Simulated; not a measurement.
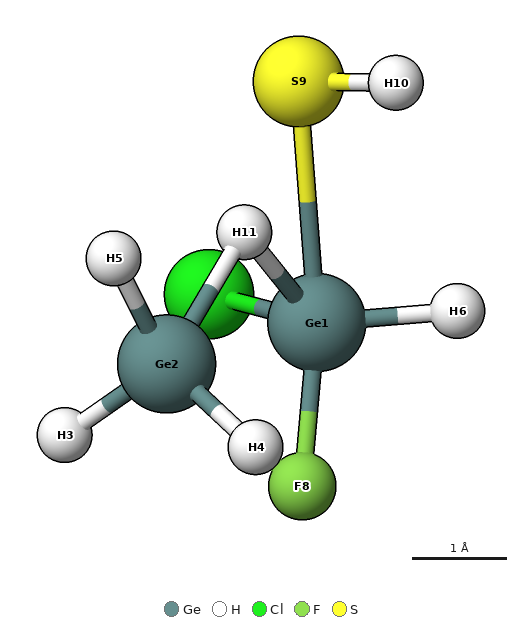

*The starting structure (ball-and-stick view, seen at a tilt; atoms are numbered from 1 in the order of the input). Sticks mark near contacts.*

Bond lengths as drawn: Cl–Ge 2.13 Å, F–Ge 1.76 Å, Ge–H 1.51 to 1.90 Å, Ge–S 2.66 Å and H–S 1.34 Å.

**Molecular dynamics of Ge2H6SClF (part 1 of 3)**

System: Ge2H6SClF.
Method: RHF/def2-SVP.

It belongs to a series of runs on one base structure; here: dynamics from the highest image of the converged band. Figures and captions count atoms from 1; the log counts them from 0 in places.

**Log**
```
Engine: dft, aarch64-unknown-linux-gnu
Functional definition: HF
  exchange = exact_x
  correlation = 0
1490 factors; integrals over basis functions are off by at most 3.6e-4 eV
mean field evaluation 1: about -139040.8314 eV, gradient 3.5e1 eV
mean field evaluation 2: about -139040.8849 eV, gradient 3.5e1 eV
mean field evaluation 4: about -139044.1223 eV, gradient 3.0e0 eV
mean field evaluation 8: about -139044.1677 eV, gradient 4.6e-4 eV
mean field -139044.16773667 eV, -5109.7789168008 hartree, gradient 3.2e-5 eV, S^2 0.000000; 0 other end points of the search recorded, 0 dependent functions left out
the calculation of the forces begins
reference -139044.16773667 eV, -5109.7789168008 hartree; 56, 56 occupied and 88, 88 virtual orbitals, 1490 factors
md step     0: t =     0.00 fs  T =   300.0 K  F+E_penalty+E_count = -139044.16773667 eV  E_kin = 0.349002 eV  conserved = -139043.81873467 eV  (36 SCF iters)
these checks for a lower state are left out or cut short: starts, cluster_reference, orbital_swaps, neighbouring_geometries, increment
1490 factors; integrals over basis functions are off by at most 3.6e-4 eV
mean field evaluation 16: about -139044.1638 eV, gradient 3.5e-3 eV
mean field -139044.16378445 eV, -5109.7787715594 hartree, gradient 4.0e-5 eV, S^2 0.000000; 0 other end points of the search recorded, 0 dependent functions left out
the calculation of the forces begins
reference -139044.16378445 eV, -5109.7787715594 hartree; 56, 56 occupied and 88, 88 virtual orbitals, 1490 factors
md step     1: t =     0.50 fs  T =   296.6 K  F+E_penalty+E_count = -139044.16378445 eV  E_kin = 0.345088 eV  conserved = -139043.81869601 eV  (37 SCF iters)
[... from here on the SCF iterations and repeated set-up lines of each step are left out, up to the last step ...]
md step     2: t =     1.00 fs  T =   287.3 K  F+E_penalty+E_count = -139044.15274900 eV  E_kin = 0.334194 eV  conserved = -139043.81855544 eV  (37 SCF iters)
md step     3: t =     1.50 fs  T =   273.8 K  F+E_penalty+E_count = -139044.13690461 eV  E_kin = 0.318576 eV  conserved = -139043.81832910 eV  (37 SCF iters)
md step     4: t =     2.00 fs  T =   259.4 K  F+E_penalty+E_count = -139044.11984811 eV  E_kin = 0.301793 eV  conserved = -139043.81805499 eV  (37 SCF iters)
md step     5: t =     2.50 fs  T =   247.7 K  F+E_penalty+E_count = -139044.10589926 eV  E_kin = 0.288113 eV  conserved = -139043.81778607 eV  (37 SCF iters)
md step     6: t =     3.00 fs  T =   242.2 K  F+E_penalty+E_count = -139044.09929203 eV  E_kin = 0.281722 eV  conserved = -139043.81757044 eV  (37 SCF iters)
md step     7: t =     3.50 fs  T =   245.8 K  F+E_penalty+E_count = -139044.10341437 eV  E_kin = 0.285976 eV  conserved = -139043.81743879 eV  (37 SCF iters)
md step     8: t =     4.00 fs  T =   260.4 K  F+E_penalty+E_count = -139044.12035454 eV  E_kin = 0.302966 eV  conserved = -139043.81738894 eV  (37 SCF iters)
md step     9: t =     4.50 fs  T =   286.7 K  F+E_penalty+E_count = -139044.15095103 eV  E_kin = 0.333565 eV  conserved = -139043.81738563 eV  (38 SCF iters)
md step    10: t =     5.00 fs  T =   324.9 K  F+E_penalty+E_count = -139044.19533622 eV  E_kin = 0.377957 eV  conserved = -139043.81737923 eV  (38 SCF iters)
md step    11: t =     5.50 fs  T =   375.1 K  F+E_penalty+E_count = -139044.25373074 eV  E_kin = 0.436400 eV  conserved = -139043.81733075 eV  (38 SCF iters)
md step    12: t =     6.00 fs  T =   438.3 K  F+E_penalty+E_count = -139044.32709194 eV  E_kin = 0.509847 eV  conserved = -139043.81724445 eV  (38 SCF iters)
md step    13: t =     6.50 fs  T =   515.7 K  F+E_penalty+E_count = -139044.41712881 eV  E_kin = 0.599922 eV  conserved = -139043.81720716 eV  (37 SCF iters)
md step    14: t =     7.00 fs  T =   608.4 K  F+E_penalty+E_count = -139044.52515189 eV  E_kin = 0.707733 eV  conserved = -139043.81741843 eV  (37 SCF iters)
md step    15: t =     7.50 fs  T =   714.4 K  F+E_penalty+E_count = -139044.64929453 eV  E_kin = 0.831088 eV  conserved = -139043.81820637 eV  (35 SCF iters)
md step    16: t =     8.00 fs  T =   825.2 K  F+E_penalty+E_count = -139044.77996999 eV  E_kin = 0.960000 eV  conserved = -139043.81996962 eV  (36 SCF iters)
md step    17: t =     8.50 fs  T =   921.2 K  F+E_penalty+E_count = -139044.89463710 eV  E_kin = 1.071711 eV  conserved = -139043.82292564 eV  (35 SCF iters)
md step    18: t =     9.00 fs  T =   970.7 K  F+E_penalty+E_count = -139044.95583512 eV  E_kin = 1.129295 eV  conserved = -139043.82654045 eV  (35 SCF iters)
md step    19: t =     9.50 fs  T =   938.8 K  F+E_penalty+E_count = -139044.92093136 eV  E_kin = 1.092172 eV  conserved = -139043.82875890 eV  (36 SCF iters)
md step    20: t =    10.00 fs  T =   814.2 K  F+E_penalty+E_count = -139044.77341186 eV  E_kin = 0.947210 eV  conserved = -139043.82620165 eV  (35 SCF iters)
md step    21: t =    10.50 fs  T =   645.7 K  F+E_penalty+E_count = -139044.56876934 eV  E_kin = 0.751172 eV  conserved = -139043.81759716 eV  (35 SCF iters)
md step    22: t =    11.00 fs  T =   545.5 K  F+E_penalty+E_count = -139044.44345450 eV  E_kin = 0.634549 eV  conserved = -139043.80890575 eV  (36 SCF iters)
md step    23: t =    11.50 fs  T =   614.8 K  F+E_penalty+E_count = -139044.52462449 eV  E_kin = 0.715166 eV  conserved = -139043.80945819 eV  (36 SCF iters)
md step    24: t =    12.00 fs  T =   846.7 K  F+E_penalty+E_count = -139044.80389955 eV  E_kin = 0.984973 eV  conserved = -139043.81892614 eV  (36 SCF iters)
md step    25: t =    12.50 fs  T =  1129.7 K  F+E_penalty+E_count = -139045.14210917 eV  E_kin = 1.314237 eV  conserved = -139043.82787247 eV  (35 SCF iters)
md step    26: t =    13.00 fs  T =  1347.2 K  F+E_penalty+E_count = -139045.39796624 eV  E_kin = 1.567246 eV  conserved = -139043.83072064 eV  (35 SCF iters)
md step    27: t =    13.50 fs  T =  1448.2 K  F+E_penalty+E_count = -139045.51359729 eV  E_kin = 1.684768 eV  conserved = -139043.82882932 eV  (35 SCF iters)
md step    28: t =    14.00 fs  T =  1442.9 K  F+E_penalty+E_count = -139045.50394272 eV  E_kin = 1.678586 eV  conserved = -139043.82535718 eV  (36 SCF iters)
md step    29: t =    14.50 fs  T =  1367.7 K  F+E_penalty+E_count = -139045.41330590 eV  E_kin = 1.591118 eV  conserved = -139043.82218812 eV  (35 SCF iters)
md step    30: t =    15.00 fs  T =  1260.3 K  F+E_penalty+E_count = -139045.28598091 eV  E_kin = 1.466103 eV  conserved = -139043.81987797 eV  (37 SCF iters)
md step    31: t =    15.50 fs  T =  1149.7 K  F+E_penalty+E_count = -139045.15585227 eV  E_kin = 1.337495 eV  conserved = -139043.81835695 eV  (37 SCF iters)
md step    32: t =    16.00 fs  T =  1056.1 K  F+E_penalty+E_count = -139045.04603015 eV  E_kin = 1.228634 eV  conserved = -139043.81739639 eV  (37 SCF iters)
md step    33: t =    16.50 fs  T =   992.6 K  F+E_penalty+E_count = -139044.97154923 eV  E_kin = 1.154749 eV  conserved = -139043.81680023 eV  (37 SCF iters)
md step    34: t =    17.00 fs  T =   967.5 K  F+E_penalty+E_count = -139044.94197824 eV  E_kin = 1.125525 eV  conserved = -139043.81645371 eV  (37 SCF iters)
md step    35: t =    17.50 fs  T =   985.7 K  F+E_penalty+E_count = -139044.96299201 eV  E_kin = 1.146675 eV  conserved = -139043.81631713 eV  (37 SCF iters)
md step    36: t =    18.00 fs  T =  1049.1 K  F+E_penalty+E_count = -139045.03689870 eV  E_kin = 1.220497 eV  conserved = -139043.81640158 eV  (37 SCF iters)
md step    37: t =    18.50 fs  T =  1156.8 K  F+E_penalty+E_count = -139045.16243943 eV  E_kin = 1.345694 eV  conserved = -139043.81674571 eV  (36 SCF iters)
md step    38: t =    19.00 fs  T =  1303.8 K  F+E_penalty+E_count = -139045.33419650 eV  E_kin = 1.516795 eV  conserved = -139043.81740123 eV  (37 SCF iters)
md step    39: t =    19.50 fs  T =  1481.4 K  F+E_penalty+E_count = -139045.54182919 eV  E_kin = 1.723400 eV  conserved = -139043.81842886 eV  (37 SCF iters)
md step    40: t =    20.00 fs  T =  1675.6 K  F+E_penalty+E_count = -139045.76923569 eV  E_kin = 1.949347 eV  conserved = -139043.81988870 eV  (36 SCF iters)
md step    41: t =    20.50 fs  T =  1867.1 K  F+E_penalty+E_count = -139045.99383656 eV  E_kin = 2.172041 eV  conserved = -139043.82179539 eV  (36 SCF iters)
md step    42: t =    21.00 fs  T =  2031.0 K  F+E_penalty+E_count = -139046.18672001 eV  E_kin = 2.362729 eV  conserved = -139043.82399101 eV  (35 SCF iters)
md step    43: t =    21.50 fs  T =  2140.1 K  F+E_penalty+E_count = -139046.31556265 eV  E_kin = 2.489649 eV  conserved = -139043.82591378 eV  (36 SCF iters)
md step    44: t =    22.00 fs  T =  2172.3 K  F+E_penalty+E_count = -139046.35354322 eV  E_kin = 2.527144 eV  conserved = -139043.82639968 eV  (35 SCF iters)
md step    45: t =    22.50 fs  T =  2125.2 K  F+E_penalty+E_count = -139046.29634129 eV  E_kin = 2.472283 eV  conserved = -139043.82405841 eV  (35 SCF iters)
md step    46: t =    23.00 fs  T =  2030.1 K  F+E_penalty+E_count = -139046.18058797 eV  E_kin = 2.361750 eV  conserved = -139043.81883807 eV  (35 SCF iters)
md step    47: t =    23.50 fs  T =  1949.6 K  F+E_penalty+E_count = -139046.08175736 eV  E_kin = 2.268067 eV  conserved = -139043.81369037 eV  (35 SCF iters)
md step    48: t =    24.00 fs  T =  1941.8 K  F+E_penalty+E_count = -139046.07184867 eV  E_kin = 2.259026 eV  conserved = -139043.81282243 eV  (29 SCF iters)
md step    49: t =    24.50 fs  T =  2016.8 K  F+E_penalty+E_count = -139046.16309453 eV  E_kin = 2.346251 eV  conserved = -139043.81684381 eV  (29 SCF iters)
md step    50: t =    25.00 fs  T =  2129.9 K  F+E_penalty+E_count = -139046.29984568 eV  E_kin = 2.477833 eV  conserved = -139043.82201231 eV  (29 SCF iters)
md step    51: t =    25.50 fs  T =  2220.5 K  F+E_penalty+E_count = -139046.40808223 eV  E_kin = 2.583247 eV  conserved = -139043.82483569 eV  (29 SCF iters)
md step    52: t =    26.00 fs  T =  2251.7 K  F+E_penalty+E_count = -139046.44427506 eV  E_kin = 2.619450 eV  conserved = -139043.82482484 eV  (29 SCF iters)
md step    53: t =    26.50 fs  T =  2219.4 K  F+E_penalty+E_count = -139046.40514945 eV  E_kin = 2.581904 eV  conserved = -139043.82324585 eV  (29 SCF iters)
md step    54: t =    27.00 fs  T =  2140.5 K  F+E_penalty+E_count = -139046.31152489 eV  E_kin = 2.490175 eV  conserved = -139043.82134983 eV  (31 SCF iters)
md step    55: t =    27.50 fs  T =  2037.8 K  F+E_penalty+E_count = -139046.19039085 eV  E_kin = 2.370611 eV  conserved = -139043.81977940 eV  (30 SCF iters)
md step    56: t =    28.00 fs  T =  1930.9 K  F+E_penalty+E_count = -139046.06496751 eV  E_kin = 2.246273 eV  conserved = -139043.81869468 eV  (31 SCF iters)
md step    57: t =    28.50 fs  T =  1834.2 K  F+E_penalty+E_count = -139045.95177667 eV  E_kin = 2.133750 eV  conserved = -139043.81802713 eV  (30 SCF iters)
md step    58: t =    29.00 fs  T =  1756.7 K  F+E_penalty+E_count = -139045.86130149 eV  E_kin = 2.043658 eV  conserved = -139043.81764335 eV  (37 SCF iters)
md step    59: t =    29.50 fs  T =  1704.0 K  F+E_penalty+E_count = -139045.79980125 eV  E_kin = 1.982382 eV  conserved = -139043.81741950 eV  (37 SCF iters)
md step    60: t =    30.00 fs  T =  1679.5 K  F+E_penalty+E_count = -139045.77107789 eV  E_kin = 1.953807 eV  conserved = -139043.81727103 eV  (37 SCF iters)
md step    61: t =    30.50 fs  T =  1685.3 K  F+E_penalty+E_count = -139045.77770488 eV  E_kin = 1.960544 eV  conserved = -139043.81716114 eV  (37 SCF iters)
md step    62: t =    31.00 fs  T =  1723.0 K  F+E_penalty+E_count = -139045.82154569 eV  E_kin = 2.004440 eV  conserved = -139043.81710575 eV  (37 SCF iters)
md step    63: t =    31.50 fs  T =  1793.4 K  F+E_penalty+E_count = -139045.90348146 eV  E_kin = 2.086306 eV  conserved = -139043.81717560 eV  (37 SCF iters)
md step    64: t =    32.00 fs  T =  1895.2 K  F+E_penalty+E_count = -139046.02232621 eV  E_kin = 2.204820 eV  conserved = -139043.81750627 eV  (31 SCF iters)
md step    65: t =    32.50 fs  T =  2024.1 K  F+E_penalty+E_count = -139046.17291306 eV  E_kin = 2.354666 eV  conserved = -139043.81824711 eV  (31 SCF iters)
md step    66: t =    33.00 fs  T =  2169.8 K  F+E_penalty+E_count = -139046.34373567 eV  E_kin = 2.524157 eV  conserved = -139043.81957861 eV  (31 SCF iters)
md step    67: t =    33.50 fs  T =  2314.9 K  F+E_penalty+E_count = -139046.51459853 eV  E_kin = 2.693010 eV  conserved = -139043.82158866 eV  (31 SCF iters)
md step    68: t =    34.00 fs  T =  2434.1 K  F+E_penalty+E_count = -139046.65583855 eV  E_kin = 2.831742 eV  conserved = -139043.82409645 eV  (30 SCF iters)
md step    69: t =    34.50 fs  T =  2497.6 K  F+E_penalty+E_count = -139046.73188308 eV  E_kin = 2.905538 eV  conserved = -139043.82634555 eV  (28 SCF iters)
md step    70: t =    35.00 fs  T =  2481.3 K  F+E_penalty+E_count = -139046.71337348 eV  E_kin = 2.886584 eV  conserved = -139043.82678986 eV  (29 SCF iters)
md step    71: t =    35.50 fs  T =  2386.3 K  F+E_penalty+E_count = -139046.59983490 eV  E_kin = 2.776126 eV  conserved = -139043.82370848 eV  (29 SCF iters)
md step    72: t =    36.00 fs  T =  2256.2 K  F+E_penalty+E_count = -139046.44210085 eV  E_kin = 2.624688 eV  conserved = -139043.81741316 eV  (29 SCF iters)
md step    73: t =    36.50 fs  T =  2167.5 K  F+E_penalty+E_count = -139046.33366003 eV  E_kin = 2.521565 eV  conserved = -139043.81209528 eV  (30 SCF iters)
md step    74: t =    37.00 fs  T =  2181.4 K  F+E_penalty+E_count = -139046.35035490 eV  E_kin = 2.537755 eV  conserved = -139043.81260035 eV  (30 SCF iters)
md step    75: t =    37.50 fs  T =  2292.3 K  F+E_penalty+E_count = -139046.48510956 eV  E_kin = 2.666779 eV  conserved = -139043.81833096 eV  (30 SCF iters)
md step    76: t =    38.00 fs  T =  2434.0 K  F+E_penalty+E_count = -139046.65569769 eV  E_kin = 2.831584 eV  conserved = -139043.82411413 eV  (29 SCF iters)
md step    77: t =    38.50 fs  T =  2534.4 K  F+E_penalty+E_count = -139046.77485137 eV  E_kin = 2.948379 eV  conserved = -139043.82647229 eV  (30 SCF iters)
md step    78: t =    39.00 fs  T =  2558.1 K  F+E_penalty+E_count = -139046.80159552 eV  E_kin = 2.975932 eV  conserved = -139043.82566328 eV  (29 SCF iters)
md step    79: t =    39.50 fs  T =  2508.6 K  F+E_penalty+E_count = -139046.74179176 eV  E_kin = 2.918359 eV  conserved = -139043.82343319 eV  (30 SCF iters)
md step    80: t =    40.00 fs  T =  2410.0 K  F+E_penalty+E_count = -139046.62479784 eV  E_kin = 2.803676 eV  conserved = -139043.82112180 eV  (31 SCF iters)
md step    81: t =    40.50 fs  T =  2290.2 K  F+E_penalty+E_count = -139046.48353900 eV  E_kin = 2.664237 eV  conserved = -139043.81930228 eV  (31 SCF iters)
md step    82: t =    41.00 fs  T =  2172.2 K  F+E_penalty+E_count = -139046.34503657 eV  E_kin = 2.526968 eV  conserved = -139043.81806841 eV  (31 SCF iters)
md step    83: t =    41.50 fs  T =  2072.4 K  F+E_penalty+E_count = -139046.22818048 eV  E_kin = 2.410853 eV  conserved = -139043.81732711 eV  (30 SCF iters)
md step    84: t =    42.00 fs  T =  2000.9 K  F+E_penalty+E_count = -139046.14464868 eV  E_kin = 2.327702 eV  conserved = -139043.81694697 eV  (31 SCF iters)
md step    85: t =    42.50 fs  T =  1963.2 K  F+E_penalty+E_count = -139046.10063071 eV  E_kin = 2.283813 eV  conserved = -139043.81681743 eV  (31 SCF iters)
md step    86: t =    43.00 fs  T =  1961.2 K  F+E_penalty+E_count = -139046.09838479 eV  E_kin = 2.281522 eV  conserved = -139043.81686310 eV  (31 SCF iters)
md step    87: t =    43.50 fs  T =  1994.5 K  F+E_penalty+E_count = -139046.13735030 eV  E_kin = 2.320308 eV  conserved = -139043.81704215 eV  (31 SCF iters)
md step    88: t =    44.00 fs  T =  2060.8 K  F+E_penalty+E_count = -139046.21477607 eV  E_kin = 2.397428 eV  conserved = -139043.81734809 eV  (30 SCF iters)
md step    89: t =    44.50 fs  T =  2155.9 K  F+E_penalty+E_count = -139046.32583442 eV  E_kin = 2.508019 eV  conserved = -139043.81781544 eV  (29 SCF iters)
md step    90: t =    45.00 fs  T =  2273.3 K  F+E_penalty+E_count = -139046.46314650 eV  E_kin = 2.644620 eV  conserved = -139043.81852636 eV  (30 SCF iters)
md step    91: t =    45.50 fs  T =  2403.5 K  F+E_penalty+E_count = -139046.61564473 eV  E_kin = 2.796039 eV  conserved = -139043.81960588 eV  (29 SCF iters)
md step    92: t =    46.00 fs  T =  2532.1 K  F+E_penalty+E_count = -139046.76689511 eV  E_kin = 2.945713 eV  conserved = -139043.82118240 eV  (29 SCF iters)
md step    93: t =    46.50 fs  T =  2639.3 K  F+E_penalty+E_count = -139046.89360505 eV  E_kin = 3.070351 eV  conserved = -139043.82325437 eV  (28 SCF iters)
md step    94: t =    47.00 fs  T =  2700.0 K  F+E_penalty+E_count = -139046.96638096 eV  E_kin = 3.140960 eV  conserved = -139043.82542081 eV  (28 SCF iters)
md step    95: t =    47.50 fs  T =  2690.6 K  F+E_penalty+E_count = -139046.95665534 eV  E_kin = 3.130103 eV  conserved = -139043.82655195 eV  (29 SCF iters)
md step    96: t =    48.00 fs  T =  2603.7 K  F+E_penalty+E_count = -139046.85386867 eV  E_kin = 3.028953 eV  conserved = -139043.82491566 eV  (28 SCF iters)
md step    97: t =    48.50 fs  T =  2466.7 K  F+E_penalty+E_count = -139046.68927791 eV  E_kin = 2.869562 eV  conserved = -139043.81971580 eV  (28 SCF iters)
md step    98: t =    49.00 fs  T =  2346.6 K  F+E_penalty+E_count = -139046.54340497 eV  E_kin = 2.729851 eV  conserved = -139043.81355429 eV  (28 SCF iters)
md step    99: t =    49.50 fs  T =  2316.0 K  F+E_penalty+E_count = -139046.50595378 eV  E_kin = 2.694296 eV  conserved = -139043.81165771 eV  (29 SCF iters)
md step   100: t =    50.00 fs  T =  2396.4 K  F+E_penalty+E_count = -139046.60383410 eV  E_kin = 2.787870 eV  conserved = -139043.81596434 eV  (28 SCF iters)
md step   101: t =    50.50 fs  T =  2538.2 K  F+E_penalty+E_count = -139046.77529150 eV  E_kin = 2.952829 eV  conserved = -139043.82246228 eV  (28 SCF iters)
md step   102: t =    51.00 fs  T =  2662.4 K  F+E_penalty+E_count = -139046.92372844 eV  E_kin = 3.097300 eV  conserved = -139043.82642859 eV  (28 SCF iters)
md step   103: t =    51.50 fs  T =  2714.6 K  F+E_penalty+E_count = -139046.98471856 eV  E_kin = 3.157948 eV  conserved = -139043.82677065 eV  (28 SCF iters)
md step   104: t =    52.00 fs  T =  2682.8 K  F+E_penalty+E_count = -139046.94588785 eV  E_kin = 3.120964 eV  conserved = -139043.82492353 eV  (29 SCF iters)
md step   105: t =    52.50 fs  T =  2584.7 K  F+E_penalty+E_count = -139046.82936723 eV  E_kin = 3.006882 eV  conserved = -139043.82248570 eV  (30 SCF iters)
md step   106: t =    53.00 fs  T =  2448.6 K  F+E_penalty+E_count = -139046.66886342 eV  E_kin = 2.848540 eV  conserved = -139043.82032320 eV  (30 SCF iters)
md step   107: t =    53.50 fs  T =  2301.4 K  F+E_penalty+E_count = -139046.49596060 eV  E_kin = 2.677258 eV  conserved = -139043.81870290 eV  (30 SCF iters)
md step   108: t =    54.00 fs  T =  2164.1 K  F+E_penalty+E_count = -139046.33517019 eV  E_kin = 2.517566 eV  conserved = -139043.81760445 eV  (30 SCF iters)
md step   109: t =    54.50 fs  T =  2051.5 K  F+E_penalty+E_count = -139046.20356588 eV  E_kin = 2.386643 eV  conserved = -139043.81692292 eV  (31 SCF iters)
md step   110: t =    55.00 fs  T =  1973.2 K  F+E_penalty+E_count = -139046.11199725 eV  E_kin = 2.295446 eV  conserved = -139043.81655138 eV  (30 SCF iters)
md step   111: t =    55.50 fs  T =  1934.1 K  F+E_penalty+E_count = -139046.06647766 eV  E_kin = 2.250062 eV  conserved = -139043.81641574 eV  (30 SCF iters)
md step   112: t =    56.00 fs  T =  1936.4 K  F+E_penalty+E_count = -139046.06921522 eV  E_kin = 2.252739 eV  conserved = -139043.81647632 eV  (30 SCF iters)
```

The run behind this (11 atoms in its input) took 8.6 min (wall time) on 4 threads of Arm Neoverse V1, with a peak memory of 0.44 GiB. The command was `dft run input.yaml --threads 4 --pin off --max-ram 5120MiB --backend cpu --events-out ev --progress --plain --runs-dir out`. The host was shared with other jobs. The program was a development build.
